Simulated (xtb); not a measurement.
# C3H4FSe− (SMILES C=C(F)C[Se-]) at GFN1-xTB

Aim: the energy change on altering one bond length of C3H4FSe− at GFN1-xTB, from 2 runs. 

The calculation is run with xtb 6.7.1.

**1. The molecule**

C3H4FSe−: 9 atoms, total charge -1, spin state singlet. SMILES: `C=C(F)C[Se-]`. Geometry: a GFN2-xTB relaxation, a rough one for these elements and not checked as a minimum. This is one conformer, not always the lowest.

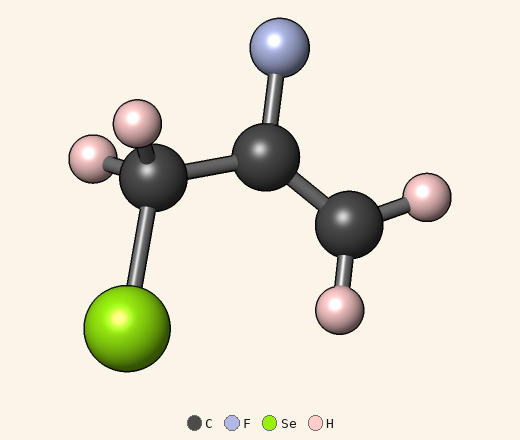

Viewed from a chosen angle; carbon dark grey, fluorine light blue, selenium green, hydrogen pink.

**2. Energy and forces at GFN1-xTB**

The input, mol.xyz:

```xyz
9

C     -0.481850     1.113090     0.731330
C      0.340200     0.137530     0.409030
F      1.484960    -0.032240     1.163010
C      0.253490    -0.874330    -0.667460
Se    -1.292810    -0.680970    -1.831970
H     -0.282200     1.774700     1.557470
H     -1.377930     1.256600     0.159610
H      0.207270    -1.875250    -0.227160
H      1.148880    -0.819150    -1.293860
```

Started as:

```
$ xtb mol.xyz --grad --chrg -1 --gfn 1 > run.log 2> xtb.err
```

What it wrote:

```text
* xtb version 6.7.1
[...]
          :  # basis functions                  34          :
[...]
          :  # electrons                        30          :
[...]
          :  Hamiltonian                  GFN1-xTB          :
[...]
          :  net charge                         -1          :
          :  unpaired electrons                  0          :
[...]
   *** convergence criteria satisfied after 11 iterations ***
[...]
         ::                     SUMMARY                     ::
         :::::::::::::::::::::::::::::::::::::::::::::::::::::
         :: total energy             -17.133576915262 Eh    ::
         :: gradient norm              0.027564625129 Eh/a0 ::
         :: HOMO-LUMO gap              1.095733456653 eV    ::
         ::.................................................::
         :: SCC energy               -17.280023481808 Eh    ::
         :: -> electrostatic           0.145137294054 Eh    ::
         :: repulsion energy           0.149512851130 Eh    ::
         :: dispersion energy         -0.003066284583 Eh    ::
         :: halogen bond corr.         0.000000000000 Eh    ::
         :: add. restraining           0.000000000000 Eh    ::
         :: total charge              -0.999999999919 e     ::
         :::::::::::::::::::::::::::::::::::::::::::::::::::::
[...]
        15        2.0000           -0.0843722              -2.2959 (HOMO)
        16                         -0.0441048              -1.2002 (LUMO)
[...]
     #   Z sym  total        # sym  WBO       # sym  WBO       # sym  WBO
 ---------------------------------------------------------------------------
     1   6 C    3.969 --     2 C    1.874     6 H    0.980     7 H    0.964
     2   6 C    3.827 --     1 C    1.874     4 C    1.040     3 F    0.862
     3   9 F    0.989 --     2 C    0.862
     4   6 C    3.936 --     2 C    1.040     9 H    0.976     8 H    0.974
                             5 Se   0.895
     5  34 Se   1.092 --     4 C    0.895
     6   1 H    1.009 --     1 C    0.980
     7   1 H    1.085 --     1 C    0.964
     8   1 H    1.040 --     4 C    0.974
     9   1 H    1.040 --     4 C    0.976
 ---------------------------------------------------------------------------
[...]
          | TOTAL ENERGY              -17.133576915262 Eh   |
          | GRADIENT NORM               0.027564625129 Eh/α |
          | HOMO-LUMO GAP               1.095733456653 eV   |
           -------------------------------------------------
[...]
```

Standard error:

```text
normal termination of xtb
```

It took 0.029 s on 1 thread of Intel Xeon Platinum 8488C (Sapphire Rapids), shared host.

**3. The distorted shape**

The input, detailed.inp:

```
$chrg -1
$spin 0
$end
```

The input, geom.xyz:

```xyz
9

C     -0.455838     1.416637     1.054265
C      0.366212     0.441077     0.731965
F      1.510972     0.271307     1.485945
C      0.253490    -0.874330    -0.667460
Se    -1.292810    -0.680970    -1.831970
H     -0.256188     2.078247     1.880405
H     -1.351918     1.560147     0.482545
H      0.207270    -1.875250    -0.227160
H      1.148880    -0.819150    -1.293860
```

Started as:

```
$ xtb geom.xyz --gfn 1 --grad -I detailed.inp | tee run.log
```

What it wrote:

```text
* xtb version 6.7.1
[...]
          :  # basis functions                  34          :
[...]
          :  # electrons                        30          :
[...]
          :  Hamiltonian                  GFN1-xTB          :
[...]
          :  net charge                         -1          :
          :  unpaired electrons                  0          :
[...]
   *** convergence criteria satisfied after 11 iterations ***
[...]
         ::                     SUMMARY                     ::
         :::::::::::::::::::::::::::::::::::::::::::::::::::::
         :: total energy             -17.083096487184 Eh    ::
         :: gradient norm              0.078829063763 Eh/a0 ::
         :: HOMO-LUMO gap              1.238461630074 eV    ::
         ::.................................................::
         :: SCC energy               -17.212911574643 Eh    ::
         :: -> electrostatic           0.135566774975 Eh    ::
         :: repulsion energy           0.132786463226 Eh    ::
         :: dispersion energy         -0.002971375767 Eh    ::
         :: halogen bond corr.         0.000000000000 Eh    ::
         :: add. restraining           0.000000000000 Eh    ::
         :: total charge              -1.000000000000 e     ::
         :::::::::::::::::::::::::::::::::::::::::::::::::::::
[...]
        15        2.0000           -0.0944012              -2.5688 (HOMO)
        16                         -0.0488886              -1.3303 (LUMO)
[...]
     #   Z sym  total        # sym  WBO       # sym  WBO       # sym  WBO
 ---------------------------------------------------------------------------
     1   6 C    3.972 --     2 C    1.935     7 H    0.973     6 H    0.970
     2   6 C    3.702 --     1 C    1.935     3 F    0.890     4 C    0.734
                             5 Se   0.113
     3   9 F    1.014 --     2 C    0.890
     4   6 C    3.925 --     5 Se   1.116     9 H    1.004     8 H    1.004
                             2 C    0.734
     5  34 Se   1.313 --     4 C    1.116     2 C    0.113
     6   1 H    1.010 --     1 C    0.970
     7   1 H    1.031 --     1 C    0.973
     8   1 H    1.046 --     4 C    1.004
     9   1 H    1.046 --     4 C    1.004
 ---------------------------------------------------------------------------
[...]
          | TOTAL ENERGY              -17.083096487184 Eh   |
          | GRADIENT NORM               0.078829063763 Eh/α |
          | HOMO-LUMO GAP               1.238461630074 eV   |
           -------------------------------------------------
[...]
```

Standard error:

```text
normal termination of xtb
```

Wall time 0.029 s (1 thread of Intel Xeon Platinum 8488C (Sapphire Rapids), shared host).

**4. What came out**

Level: GFN1-xTB.

| quantity | value |
| --- | --- |
| first shape: total energy | -17.13358 Eh |
| first shape: HOMO energy | -2.30 eV |
| first shape: LUMO energy | -1.20 eV |
| first shape: HOMO–LUMO gap | 1.10 eV |
| first shape: dispersion energy | -8.05 kJ/mol |
| first shape: largest force on an atom | 1.042 eV/Å |
| distorted shape: total energy | -17.08310 Eh |
| distorted shape: HOMO energy | -2.57 eV |
| distorted shape: LUMO energy | -1.33 eV |
| distorted shape: HOMO–LUMO gap | 1.24 eV |
| distorted shape: dispersion energy | -7.80 kJ/mol |
| distorted shape: largest force on an atom | 3.324 eV/Å |
| energy change with the C2–C4 bond stretched from 1.480 to 1.924 Å | 1.374 eV |

What this shows: With the C2–C4 bond stretched from 1.480 to 1.924 Å the energy rises by 1.37 eV (32 kcal/mol). The first shape isn't relaxed at this level, so the change isn't measured from a minimum. The largest force (first shape) is 1.04 eV/Å: the shape isn't a stationary point for this species at this level. Mulliken charges (distorted shape) run from -0.53 on Se5 to +0.16 on C2.
